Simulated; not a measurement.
# Thickness series of a TaC/MoSe2/HfN junction, part 3 of 6

How fast does the current through TaC/MoSe2/HfN fall with each added layer? The lower electrode is TaC rock salt(111), the upper one HfN rock salt(111); the barrier is MoSe2 2H layers (two layers in the relaxed core). In the first transport cell, after relaxation, the nearest pair of electrode and barrier is C–Se at 3.30 Å, at a slant, too long for a bond, at the lower face and Hf–Se at 2.66 Å, along the normal, at the upper one. A gap without bonds adds to the barrier. All share a net of side 3.3 Å, which strains the lower electrode by +4.2 %, the upper one by +3.0 % and the barrier by +0.0 %, against typed lattice constants near PBE's. The first steps treat the bulk electrodes alone.

PBE+D3(BJ) DFT, plane waves, PAW files (the session's first sound run).

So far: Set-up; Layer spacing of the electrode, electrode TaC rock salt(111); Layer spacing of the electrode, electrode HfN rock salt(111).

## 4. Relaxation

System of this step: TaC/MoSe2/HfN. The cell holds 14 atoms: 2 Ta, 2 C, 4 Se, 2 Mo, 2 Hf and 2 N. Its edges and angles: a = 3.300 Å, b = 3.300 Å, c = 39.247 Å, α = 90.0°, β = 90.0°, γ = 120.0°. Vacuum lies along c.

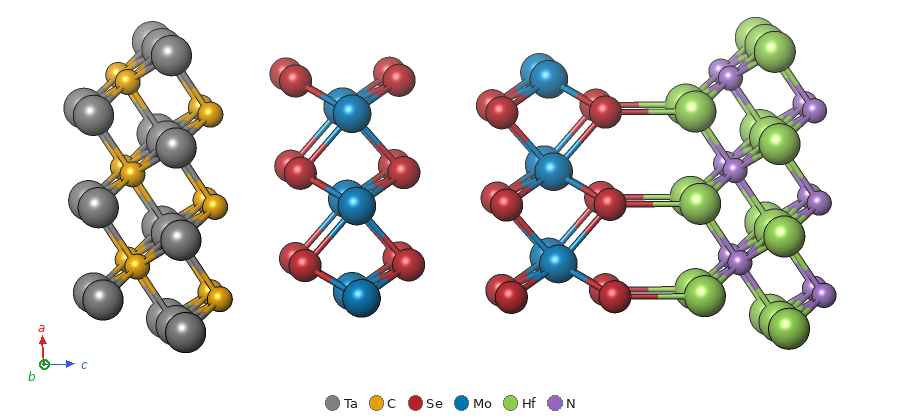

The cell of this step (tantalum grey, carbon orange, selenium red, molybdenum blue, hafnium green, nitrogen purple). 3×2×1 cells are drawn. Some periodic images of atoms are drawn too.

Tunnelling depends exponentially on distance, so the interfaces are relaxed first. A short slab in vacuum serves: only the barrier and the layers next to it are taken over, and later cells can add or drop layers in the barrier's middle. The dipole correction removes the field that unlike faces would set up across the vacuum. Dispersion is added because the sheets are held by van der Waals forces.

File input.yaml:

```yaml
crystal:
  lattice:
    - [3.3, 0.0, 0.0]
    - [-1.65, 2.8578838325, 0.0]
    - [0.0, 0.0, 39.2465898039]
  atoms:
    - { symbol: Ta, position: [0.33333333, 0.66666667, 0.2038393664] }
    - { symbol: C, position: [0.66666667, 0.33333333, 0.2358293121] }
    - { symbol: Ta, position: [0.0, 0.0, 0.2678192577] }
    - { symbol: C, position: [0.33333333, 0.66666667, 0.2998092033] }
    - { symbol: Se, position: [0.66666667, 0.33333333, 0.3737009737] }
    - { symbol: Mo, position: [0.33333333, 0.66666667, 0.4162524414] }
    - { symbol: Se, position: [0.66666667, 0.33333333, 0.4588039091] }
    - { symbol: Se, position: [0.33333333, 0.66666667, 0.5393204589] }
    - { symbol: Mo, position: [0.66666667, 0.33333333, 0.5818719266] }
    - { symbol: Se, position: [0.33333333, 0.66666667, 0.6244233944] }
    - { symbol: Hf, position: [0.33333333, 0.66666667, 0.6983151647] }
    - { symbol: "N", position: [0.66666667, 0.33333333, 0.730930321] }
    - { symbol: Hf, position: [0.0, 0.0, 0.7635454773] }
    - { symbol: "N", position: [0.33333333, 0.66666667, 0.7961606336] }
kpoints:
  mp_grid: { grid: [8, 8, 1] }
scf:
  occupations: { method: fermi_dirac, width: 0.1 }
  max_iter: 150
hamiltonian:
  xc: pbe
  dispersion: d3bj
efield:
  axis: 3
  dipole_correction: true
relax:
  f_tol: 0.04
  max_steps: 60
output:
  forces: true
```

The run is started by

```console
dft run input.yaml --threads 4 --pin off --max-ram 12288MiB --backend cpu --events-out ev --progress --plain --runs-dir out
```

Numbers of over 12 decimals in the logs are rounded to 6 here.

Output:

```text
[...]
Crystal: 14 atoms, lattice volume = 370.135 Å³
Basis set: ecut = 420 eV, 7379 PW (Γ), exchange–correlation on 48×48×540 points (8 copies of the dense FFT grid, shifted against one another)
Bands: 113, of which v1, the nominal top of the filled ones, is band 94 counted from 1 (93 counted from 0)
Symmetry: 6 space group operations
[...]
k-points: 10 of 64 (time reversal used)
[...]
SCF iter   1: F=—  HF=-84373.703670 eV  |F-HF|=—  |Δ(HF+E_count)|=         —  Δρ=1.31e-2  dr2=2.86e1  ethr=1.77e-3  p=-0.121 e·Å  D=-5.92e-2 V/Å  ΔV_dip=2.32 eV  dr2_dipole=4.28e1  V_vac-E_F(+/−)=7.87/5.55 eV  ⟨swp⟩=7.3  Hψ=4801  notcnv=0  defer=3
efield: sawtooth ramp at fractional position 0.9500 (placed from the atoms, in the widest stretch of the axis that holds none; the zero of the levels goes with the place), width 0.1000; the density the first Hamiltonian is built on has a dipole p = -0.121 e·Å; the dipole correction subtracts the counter field D = -5.92e-2 V/Å, which shifts the + side's vacuum level by +2.32 eV against the − side's; the planar-averaged density in the ramp window peaks in size at 1.6e-4 e/Å³
[...]
SCF iter   2: F=—  HF=-84373.531057 eV  |F-HF|=—  |Δ(HF+E_count)|=   1.73e-1  Δρ=6.46e-3  dr2=8.29e-1  ethr=1.77e-3  p=-0.158 e·Å  D=-7.75e-2 V/Å  ΔV_dip=3.04 eV  dr2_dipole=5.46e-1  V_vac-E_F(+/−)=7.82/4.78 eV  ⟨swp⟩=2.0  Hψ=1450  notcnv=0  defer=17
[...]
SCF iter   9: F=-84373.491710 eV  HF=-84373.491713 eV  |F-HF|=3.71e-6  |Δ(HF+E_count)|=   1.18e-5  Δρ=3.22e-5  dr2=1.12e-5  ethr=2.13e-8  p=-0.164 e·Å  D=-8.03e-2 V/Å  ΔV_dip=3.15 eV  dr2_dipole=9.32e-7  V_vac-E_F(+/−)=7.86/4.70 eV  ⟨swp⟩=5.1  Hψ=3877  notcnv=0
WARN: efield: at this solve's end the planar-averaged density reaches 1.90e-5 e/Å³ inside the ramp window [0.9245, 0.0755] (bound 1e-5 e/Å³), and -1.24e-5 e/Å³ on another of its planes; by the running means of the window's planes the mean density over a ramp is at most 1.32e-5 e/Å³, which is held to the bound (the quickstart, § The vacuum guard, A window that rings); the window's nearer edge stands 5.04 Å from this s [...]
SCF 1 converged in 9 iterations: F = -84373.491710 eV  dr2 = 1.12e-5
[...]
relax step   1: F+E_penalty+E_count = -84373.49170970 eV  Δ(F+E_penalty+E_count) = +0.000e0 eV  max|allowed force component| = 6.002e0 eV/Å  Δτ_max = 0.0000 Å  (9 SCF iters, dr2 threshold 4.00e-5 eV, accepted)
[...]
SCF iter   1: F=—  HF=-84376.113351 eV  |F-HF|=—  |Δ(HF+E_count)|=         —  Δρ=2.01e-2  dr2=4.76e0  ethr=2.52e-3  p=-0.164 e·Å  D=-8.03e-2 V/Å  ΔV_dip=3.15 eV  dr2_dipole=9.04e-1  V_vac-E_F(+/−)=7.81/4.65 eV  ⟨swp⟩=1.1  Hψ=4538  notcnv=0  defer=4
efield: sawtooth ramp at fractional position 0.9500 (handed on by an earlier solve), width 0.1000; the density the first Hamiltonian is built on has a dipole p = -0.164 e·Å; the dipole correction subtracts the counter field D = -8.03e-2 V/Å, which shifts the + side's vacuum level by +3.15 eV against the − side's; the planar-averaged density in the ramp window peaks in size at 1.5e-5 e/Å³
[...]
SCF iter   2: F=—  HF=-84375.864870 eV  |F-HF|=—  |Δ(HF+E_count)|=   2.48e-1  Δρ=1.32e-2  dr2=7.83e-1  ethr=2.52e-3  p=-0.066 e·Å  D=-3.21e-2 V/Å  ΔV_dip=1.26 eV  dr2_dipole=1.72e-1  V_vac-E_F(+/−)=5.95/4.70 eV  ⟨swp⟩=3.7  Hψ=2109  notcnv=0  defer=4
[...]
SCF iter   9: F=-84375.692131 eV  HF=-84375.692183 eV  |F-HF|=5.27e-5  |Δ(HF+E_count)|=   1.30e-5  Δρ=4.08e-5  dr2=3.49e-5  ethr=5.32e-8  p=-0.110 e·Å  D=-5.38e-2 V/Å  ΔV_dip=2.11 eV  dr2_dipole=2.24e-5  V_vac-E_F(+/−)=6.86/4.75 eV  ⟨swp⟩=3.9  Hψ=4203  notcnv=0
[...]
SCF 2 converged in 9 iterations: F = -84375.692131 eV  dr2 = 3.49e-5
[...]
relax step   2: F+E_penalty+E_count = -84375.69213077 eV  Δ(F+E_penalty+E_count) = -2.200e0 eV  max|allowed force component| = 2.058e0 eV/Å  Δτ_max = 0.1928 Å  (9 SCF iters, dr2 threshold 1.00e-4 eV, accepted)
[...]
SCF iter   9: F=-84376.436146 eV  HF=-84376.436162 eV  |F-HF|=1.54e-5  |Δ(HF+E_count)|=   8.14e-6  Δρ=2.41e-5  dr2=1.35e-5  ethr=5.32e-8  p=-0.015 e·Å  D=-7.21e-3 V/Å  ΔV_dip=0.28 eV  dr2_dipole=4.49e-6  V_vac-E_F(+/−)=4.90/4.62 eV  ⟨swp⟩=4.0  Hψ=4175  notcnv=0
SCF 3 converged in 9 iterations: F = -84376.436146 eV  dr2 = 1.35e-5
relax step   3: F+E_penalty+E_count = -84376.43614642 eV  Δ(F+E_penalty+E_count) = -7.440e-1 eV  max|allowed force component| = 5.571e-1 eV/Å  Δτ_max = 0.1946 Å  (9 SCF iters, dr2 threshold 1.00e-4 eV, accepted)
[...]
relax step   4: F+E_penalty+E_count = -84376.48303756 eV  Δ(F+E_penalty+E_count) = -4.689e-2 eV  max|allowed force component| = 6.135e-1 eV/Å  Δτ_max = 0.1908 Å  (8 SCF iters, dr2 threshold 2.27e-5 eV, accepted)
[...]
relax step   5: F+E_penalty+E_count = -84376.54027222 eV  Δ(F+E_penalty+E_count) = -5.723e-2 eV  max|allowed force component| = 2.435e-1 eV/Å  Δτ_max = 0.1913 Å  (8 SCF iters, dr2 threshold 2.76e-5 eV, accepted)
[...]
relax step   6: F+E_penalty+E_count = -84376.56357103 eV  Δ(F+E_penalty+E_count) = -2.330e-2 eV  max|allowed force component| = 1.473e-1 eV/Å  Δτ_max = 0.1949 Å  (9 SCF iters, dr2 threshold 9.34e-6 eV, accepted)
[...]
relax step   7: F+E_penalty+E_count = -84376.56273339 eV  Δ(F+E_penalty+E_count) = +8.376e-4 eV  max|allowed force component| = 1.253e-1 eV/Å  Δτ_max = 0.0817 Å  (8 SCF iters, dr2 threshold 3.42e-6 eV, rejected (line search))
SCF iter   1: F=—  HF=-84376.580864 eV  |F-HF|=—  |Δ(HF+E_count)|=         —  Δρ=3.87e-3  dr2=1.57e-1  ethr=1.46e-3  p=-0.020 e·Å  D=-9.76e-3 V/Å  ΔV_dip=0.38 eV  dr2_dipole=1.06e-1  V_vac-E_F(+/−)=5.00/4.62 eV  ⟨swp⟩=4.0  Hψ=2013  notcnv=0  defer=17
[...]
SCF iter   9: F=-84376.569465 eV  HF=-84376.569465 eV  |F-HF|=2.84e-8  |Δ(HF+E_count)|=   6.30e-8  Δρ=2.14e-6  dr2=2.14e-8  ethr=5.32e-11  p=-0.019 e·Å  D=-9.36e-3 V/Å  ΔV_dip=0.37 eV  dr2_dipole=3.13e-13  V_vac-E_F(+/−)=4.97/4.60 eV  ⟨swp⟩=5.0  Hψ=4242  notcnv=0
SCF 8 converged in 9 iterations: F = -84376.569465 eV  dr2 = 2.14e-8
relax step   8: F+E_penalty+E_count = -84376.56946528 eV  Δ(F+E_penalty+E_count) = -5.894e-3 eV  max|allowed force component| = 2.198e-2 eV/Å  Δτ_max = 0.0375 Å  (9 SCF iters, accepted)
SCF converged after 9 iterations
Free energy (F): -84376.569465 eV
[...]
Internal energy: -84376.397838 eV  (E = F + TS)
E sigma→0 (E₀):  -84376.483651 eV
Entropy (-TS):   -0.171628 eV (-12.259 meV/atom)
Fermi energy:    7.394173 eV
Dipole field:    D = -0.009358 V/Å  (p = -0.019142 e·Å, saw-weighted, corrected)
Work function:   Φ+ = 4.9721 eV   Φ− = 4.6048 eV
Levels:          The Fermi level and band energies are counted from a zero that moves with the ramp; work functions are not
[...]
--- Forces (eV/Å), atoms counted from 1 ---
  atom   1  Ta    -0.00000000     0.00000000     0.00328056
  atom   2  C      0.00000000    -0.00000000     0.00215034
  atom   3  Ta     0.00000000     0.00000000    -0.01489290
  atom   4  C      0.00000000     0.00000000     0.00248355
  atom   5  Se     0.00000000     0.00000000     0.01574697
  atom   6  Mo    -0.00000000    -0.00000000    -0.02197739
  atom   7  Se     0.00000000     0.00000000     0.01911235
  atom   8  Se     0.00000000    -0.00000000     0.00687304
  atom   9  Mo     0.00000000    -0.00000000     0.00214815
  atom  10  Se     0.00000000    -0.00000000    -0.00123056
  atom  11  Hf     0.00000000     0.00000000    -0.00904517
  atom  12  N      0.00000000    -0.00000000     0.00222428
  atom  13  Hf     0.00000000     0.00000000    -0.00310710
  atom  14  N      0.00000000    -0.00000000    -0.00375416
  max |Σ_I F_I| component: 1.20e-5 eV/Å
--- Relaxed structure (8 steps of the walk, 7 accepted, 0 SCFs on fresh bases) ---
  F+E_penalty+E_count = -84376.56946528 eV   max|allowed force component| = 2.198e-2 eV/Å
  atoms:
    - { symbol: Ta, position: [0.333333, 0.666667, 0.221298] }
    - { symbol: C, position: [0.666667, 0.333333, 0.244836] }
    - { symbol: Ta, position: [-3.965082232281176e-17, -1.5860329011841768e-17, 0.285318] }
    - { symbol: C, position: [0.333333, 0.666667, 0.306667] }
    - { symbol: Se, position: [0.666667, 0.333333, 0.375432] }
    - { symbol: Mo, position: [0.333333, 0.666667, 0.418072] }
    - { symbol: Se, position: [0.666667, 0.333333, 0.460365] }
    - { symbol: Se, position: [0.333333, 0.666667, 0.536377] }
    - { symbol: Mo, position: [0.666667, 0.333333, 0.578907] }
    - { symbol: Se, position: [0.333333, 0.666667, 0.621879] }
    - { symbol: Hf, position: [0.333333, 0.666667, 0.689621] }
    - { symbol: N, position: [0.666667, 0.333333, 0.715966] }
    - { symbol: Hf, position: [-3.9650822322812394e-17, -1.5860329011843016e-17, 0.758713] }
    - { symbol: N, position: [0.333333, 0.666667, 0.777170] }
```

Run time: 90 s. Hardware: 4 threads of Arm Neoverse V1, shared host; peak memory 1.3 GiB; 5.9 min of CPU time.

Relaxation path:

```tsv
step	energy less that of the first step (eV)	largest force component (eV/Å)
1	0.0000	6.0015
2	-2.2004	2.0582
3	-2.9444	0.5571
4	-2.9913	0.6135
5	-3.0486	0.2435
6	-3.0719	0.1473
7	-3.0710	0.1253
8	-3.0778	0.0220
```

Relaxation step 7 was tried and not accepted.

Forces are held to the 6 operations that the run works with; a distortion that breaks them can't arise in this run.

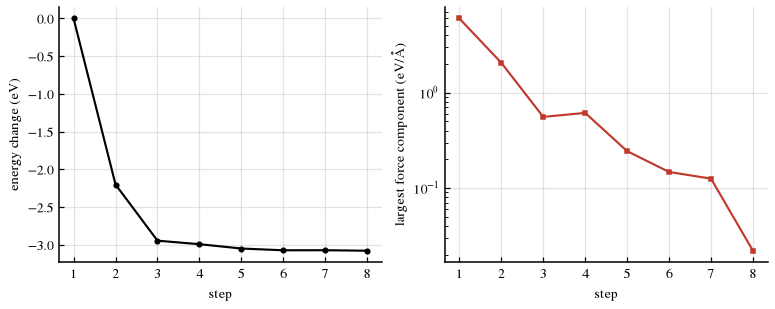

Energy and largest force along the relaxation.

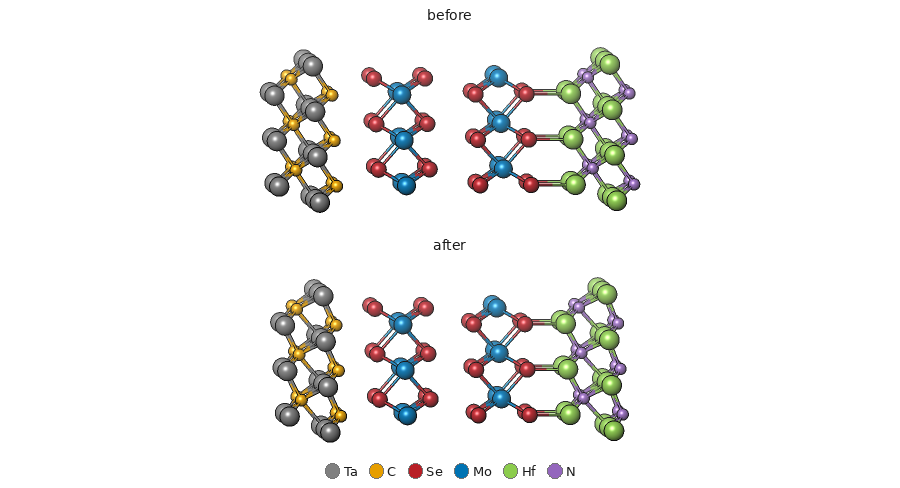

Before and after, at one scale.

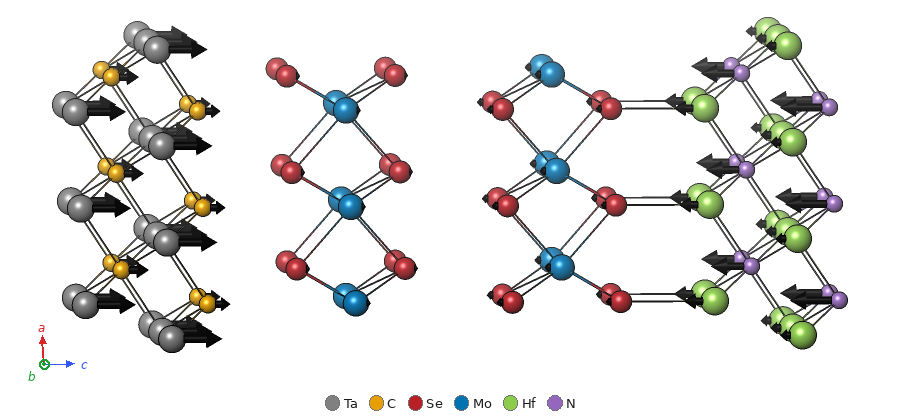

Displacements in the relaxation, exaggerated; the longest in the cell stands for 0.75 Å. 3×2×1 cells are drawn. Some periodic images of atoms are drawn too.

The atoms that moved most (Å):

```tsv
atom	dx	dy	dz	length
N14	0.000	0.000	-0.745	0.745
Ta3	0.000	0.000	0.687	0.687
Ta1	0.000	0.000	0.685	0.685
N12	0.000	0.000	-0.587	0.587
C2	0.000	0.000	0.353	0.353
Hf11	0.000	0.000	-0.341	0.341
C4	0.000	0.000	0.269	0.269
Hf13	0.000	0.000	-0.190	0.190
```

Numbers from this step:

```yaml
free_energy: -84376.5695 eV
fermi_energy: 7.394 eV
```

The largest force component on a free atom ends at 0.022 eV/Å. At one or more of this run's solves the program warned of density in the dipole ramp over its bound, where dipole, forces and levels can be off.

(Part 3 of 6 ends here.)

[Logs are printed without paths, hosts, clocks, repeated set-up lines and the standing remarks that a program may print on its own settings, such as how far it seeks lower states.]

[Hosts, paths, dates, database ids (printed as entryN), source tags and the programs' standing remarks are cut or masked in the printed files.]
